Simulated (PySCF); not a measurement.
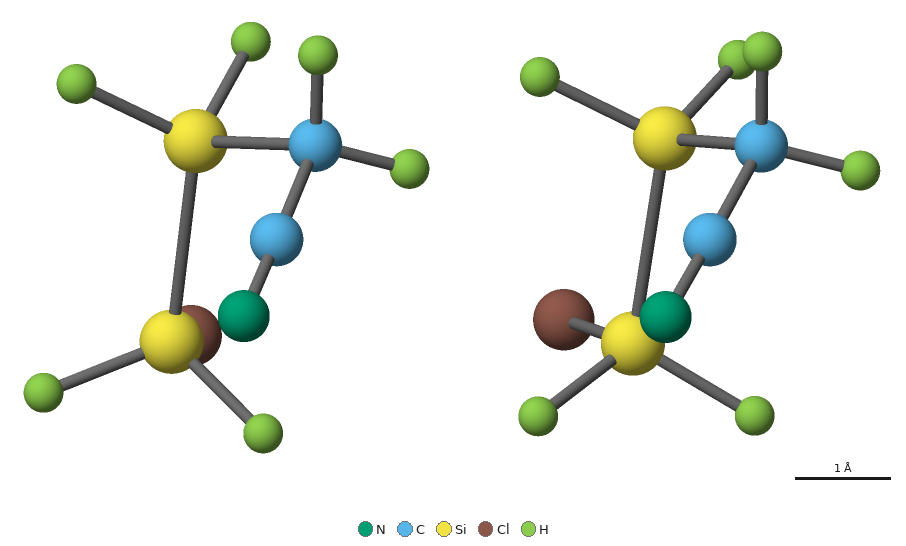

Two geometries of C2H6ClNSi2, drawn at one scale. One is the start of a relaxation, the other its converged end. A ball-and-stick model, seen from a free direction.

All numbers below come from PBE0-D3(BJ)/def2-SVP geometry optimisation, gas phase in PySCF. 

> Which geometry has the lower energy?

The right one is the relaxed one. The start comes from GFN2-xTB. Its atoms were then displaced at random by about 0.01 Å. The Cl atom moves most after the best rigid fit: 0.86 Å. By element the largest moves are Cl 0.86 Å, H 0.73 Å, N 0.33 Å, C 0.22 Å, Si 0.17 Å. Near-neighbour distances that change, for instance: Cl–Si 2.021 → 2.079 Å, C–Si 1.973 → 1.917 Å, Si–Si 2.291 → 2.344 Å, H–Si 1.447 → 1.492 Å. Among the angles between lasting bonds that change: Si–Si–H 118.6° → 110.4°, C–Si–H 102.5° → 107.7°, Si–Si–H 114.5° → 109.9°. Groups turn about Si–Si by about 40°. Over 23 geometry steps the energy falls by 34.7 kJ/mol.

The PBE0-D3(BJ)/def2-SVP geometry optimisation behind this (12 atoms in its input) took 2.6 min on one thread of Arm Neoverse V2, with a peak memory of 0.53 GiB. The host was shared with other jobs, which can slow a run.
